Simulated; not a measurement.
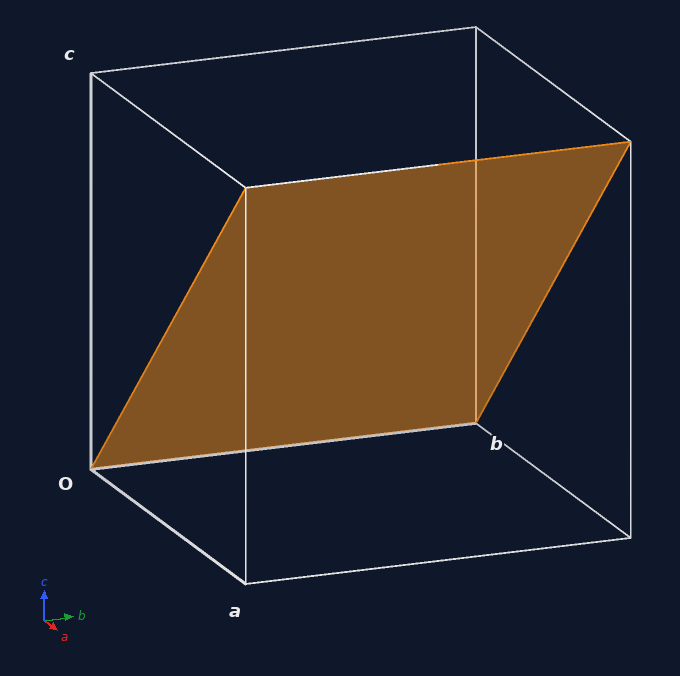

Crystal: CmPd₃, the input geometry of an electronic-structure calculation (not necessarily at equilibrium). Every member of one family of equally spaced planes, hx + ky + lz = a whole number, that cuts the unit cell is shaded (one member passes through the origin O). All values are computed from the atomic coordinates in the standard setting (tolerance 0.002 Å).

a = 4.166 Å, b = 4.166 Å, c = 4.166 Å, α = 90.00°, β = 90.00°, γ = 90.00°.

### Which (hkl) family is drawn?

(1 0 −1); the opposite sign names the same planes. The member next to the origin meets the axes a at 1, b never, c at −1.

### What is the spacing?

d = 2.946 Å.

Cost: a run of the calculation behind this (8 atoms in its input, 2 SCF iterations) took 3.8 min on 2 threads (processor not recorded). The program was a development build.
